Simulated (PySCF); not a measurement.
## Run report: C$_{3}$H$_{3}$LaO$_{6}$, single-point calculation

System: C$_{3}$H$_{3}$LaO$_{6}$ (La(HCOO)3), multiplicity 3.
Method: UKS TPSS, La lcecp-1-SVP with ECP46, O def2-SVP, C def2-SVP, H def2-SVP; non-relativistic Hamiltonian with a scalar-relativistic core potential; density fitting (PySCF 2.14.0).

The run did not end well. It belongs to a series of runs on one base structure; here: multiplicity 3 at the relaxed geometry.

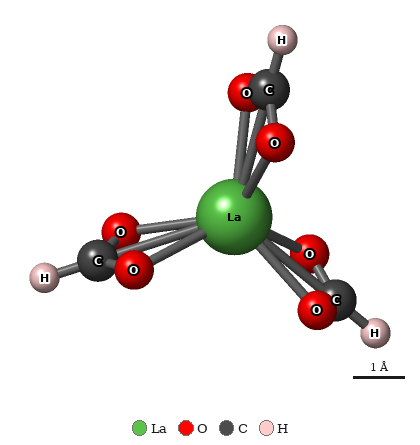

Figure 1. The input geometry (ball-and-stick view, seen at a tilt). Sticks mark near contacts. Bond lengths as drawn: C–H 1.11 Å, C–La 2.84 Å, C–O 1.27 Å and La–O 2.48 Å.

Outcome:

| quantity | value |
| --- | --- |
| outcome | not converged |
| hardware | 4 threads of Arm Neoverse V2, 24 GiB of memory available, shared host |
| wall time | 3 min (CPU time 12 min) |
| peak memory | 4.2 GiB |

Diagnosis:

The run did not converge. Its last values are not results. The SCF reached its limit of 55 cycles.

The input:
```python
mol = gto.M(atom='''
La    -0.00000    -0.00000     0.00000
O      2.21601    -0.12025     1.10771
O      2.21601     0.12020    -1.10771
C      2.83542    -0.00003    -0.00000
H      3.94788    -0.00004    -0.00000
O     -1.00387     1.97925     1.10771
O     -1.21211     1.85902    -1.10771
C     -1.41769     2.45556    -0.00000
H     -1.97391     3.41899    -0.00000
O     -1.21214    -1.85900     1.10771
O     -1.00391    -1.97923    -1.10771
C     -1.41774    -2.45553     0.00000
H     -1.97398    -3.41895     0.00000''',
    basis={'La': 'lcecp-1-SVP', 'O': 'def2-SVP', 'C': 'def2-SVP', 'H': 'def2-SVP'},
    ecp={'La': 'lcecp-1-SVP'},
    charge=0, spin=2)
mf = dft.UKS(mol, xc='TPSS')
mf.grids.atom_grid = (50, 194)  # f atoms: at least (60, 302), unpruned
mf = mf.density_fit()  # La AutoAux, O def2-universal-JKFIT, C def2-universal-JKFIT, H def2-universal-JKFIT
mf.conv_tol = 1e-08; mf.max_cycle = 55
mf.kernel(dm0)
```

The script is an equivalent of the set-up of the self-consistent field. The run itself was carried out by a driver, which started from the orbitals of the step before it where there was one and computed the further properties.

Launched with:
```bash
OMP_NUM_THREADS=4 python <driver script>
```

The program's output:
```
init E= -612.298701904064
  HOMO = -0.273592511427  LUMO = -0.271661626557  gap/eV = 0.05254
cycle= 1 E= -595.052028728557  delta_E= 17.2  |g|=  2.6  |ddm|= 4.44
cycle= 2 E= -582.802055798871  delta_E= 12.2  |g|= 3.57  |ddm|= 8.11
cycle= 3 E= -598.152359687463  delta_E= -15.4  |g|= 0.972  |ddm|=  7.2
cycle= 4 E= -596.449384851325  delta_E=  1.7  |g|= 1.75  |ddm|= 2.56
cycle= 5 E= -598.599481876178  delta_E= -2.15  |g|= 0.575  |ddm|= 2.47
cycle= 6 E= -598.501320366576  delta_E= 0.0982  |g|= 0.643  |ddm|=  1.9
cycle= 7 E= -598.650975281777  delta_E= -0.15  |g|=  0.4  |ddm|= 1.86
cycle= 8 E= -598.654519051352  delta_E= -0.00354  |g|= 0.409  |ddm|= 1.79
cycle= 9 E= -598.747249031018  delta_E= -0.0927  |g|= 0.286  |ddm|= 0.475
cycle= 10 E= -598.779897876515  delta_E= -0.0326  |g|= 0.211  |ddm|= 0.397
cycle= 11 E= -598.650393964857  delta_E= 0.13  |g|= 0.431  |ddm|= 1.36
cycle= 12 E= -598.774240758924  delta_E= -0.124  |g|= 0.221  |ddm|= 1.41
cycle= 13 E= -598.772398661391  delta_E= 0.00184  |g|= 0.223  |ddm|= 0.196
cycle= 14 E= -598.777023101514  delta_E= -0.00462  |g|= 0.21  |ddm|= 0.0671
cycle= 15 E= -598.771782436456  delta_E= 0.00524  |g|= 0.228  |ddm|= 0.203
cycle= 16 E= -598.750860131823  delta_E= 0.0209  |g|= 0.267  |ddm|= 0.144
cycle= 17 E= -598.750813756018  delta_E= 4.64e-05  |g|= 0.267  |ddm|= 0.00887
cycle= 18 E= -598.807133672984  delta_E= -0.0563  |g|= 0.118  |ddm|= 0.451
cycle= 19 E= -598.809860812481  delta_E= -0.00273  |g|= 0.101  |ddm|= 0.491
cycle= 20 E= -598.809552731622  delta_E= 0.000308  |g|= 0.102  |ddm|= 0.251
...
cycle= 35 E= -598.81631252366  delta_E= 2.54e-07  |g|= 0.00171  |ddm|= 0.00249
cycle= 36 E= -598.816312244745  delta_E= 2.79e-07  |g|= 0.00196  |ddm|= 0.00247
cycle= 37 E= -598.816311989579  delta_E= 2.55e-07  |g|= 0.00217  |ddm|= 0.00246
cycle= 38 E= -598.816311764264  delta_E= 2.25e-07  |g|= 0.00236  |ddm|= 0.00245
cycle= 39 E= -598.816311257421  delta_E= 5.07e-07  |g|= 0.0026  |ddm|= 0.00247
cycle= 40 E= -598.81630996801  delta_E= 1.29e-06  |g|= 0.00299  |ddm|= 0.00257
cycle= 41 E= -598.816308671167  delta_E= 1.3e-06  |g|= 0.00332  |ddm|= 0.00257
cycle= 42 E= -598.816307161211  delta_E= 1.51e-06  |g|= 0.00366  |ddm|= 0.0026
cycle= 43 E= -598.816304676417  delta_E= 2.48e-06  |g|= 0.00412  |ddm|= 0.00266
cycle= 44 E= -598.816301723928  delta_E= 2.95e-06  |g|= 0.00459  |ddm|= 0.00269
cycle= 45 E= -598.816297604966  delta_E= 4.12e-06  |g|= 0.00515  |ddm|= 0.00277
cycle= 46 E= -598.816293457076  delta_E= 4.15e-06  |g|= 0.00565  |ddm|= 0.00283
cycle= 47 E= -598.816296093211  delta_E= -2.64e-06  |g|= 0.00536  |ddm|= 0.00299
cycle= 48 E= -598.816296851995  delta_E= -7.59e-07  |g|= 0.00533  |ddm|= 0.00272
cycle= 49 E= -598.81630024152  delta_E= -3.39e-06  |g|= 0.00499  |ddm|= 0.0028
cycle= 50 E= -598.816302864273  delta_E= -2.62e-06  |g|= 0.00475  |ddm|= 0.00263
cycle= 51 E= -598.816305424567  delta_E= -2.56e-06  |g|= 0.00452  |ddm|= 0.00263
cycle= 52 E= -598.816301108449  delta_E= 4.32e-06  |g|= 0.00528  |ddm|= 0.0027
cycle= 53 E= -598.816299804205  delta_E= 1.3e-06  |g|= 0.00544  |ddm|= 0.00259
cycle= 54 E= -598.816307452017  delta_E= -7.65e-06  |g|= 0.00451  |ddm|= 0.0032
cycle= 55 E= -598.816317734347  delta_E= -1.03e-05  |g|= 0.00304  |ddm|= 0.00404
```

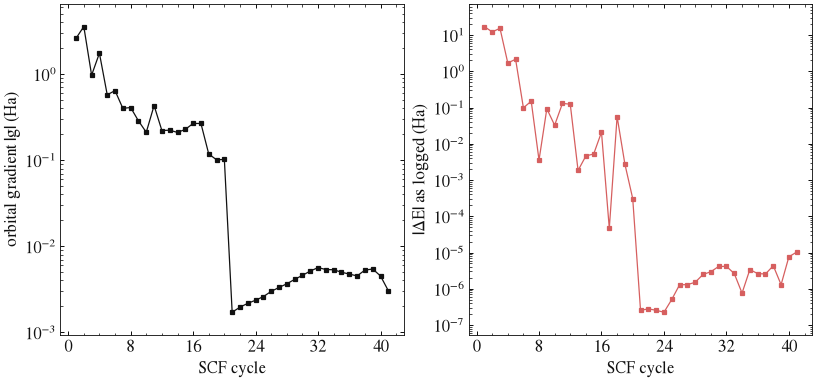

Figure 2. Convergence of the self-consistent field: orbital gradient |g| and size of the energy change against the SCF cycle. All cycles printed in the log are drawn one after another.

```
SCF not converged.
```
